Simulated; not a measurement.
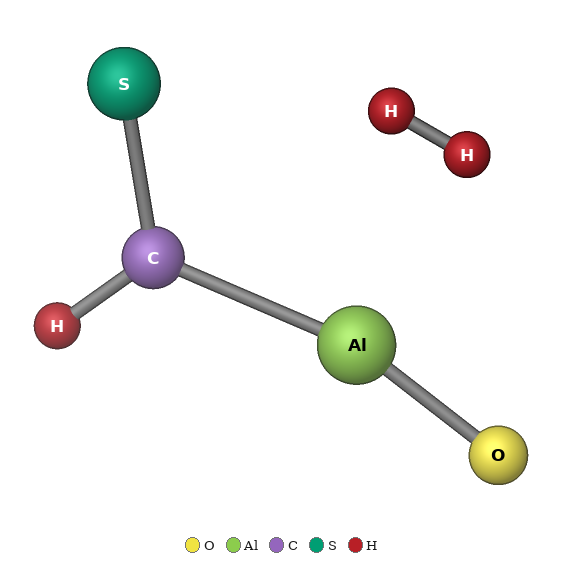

Computed geometry: PBE0-D4/def2-TZVP optimisation. No frequency run is at hand to confirm it as a minimum. Properties computed with RKS PBE0-D4/def2-TZVPP.

**What is the HOMO–LUMO gap?**

3.37 eV.

**Give the HOMO energy (Kohn–Sham orbital) at this level.**

−7.20 eV.

**What is the dispersion correction?**

−13.2 kJ/mol.

Cost: the PBE0-D4/def2-TZVPP run behind this (7 atoms in its input) needed 3.2 s of wall time on 2 threads of Arm Neoverse V1. The host was shared, so the time is rough. The program was a development build.
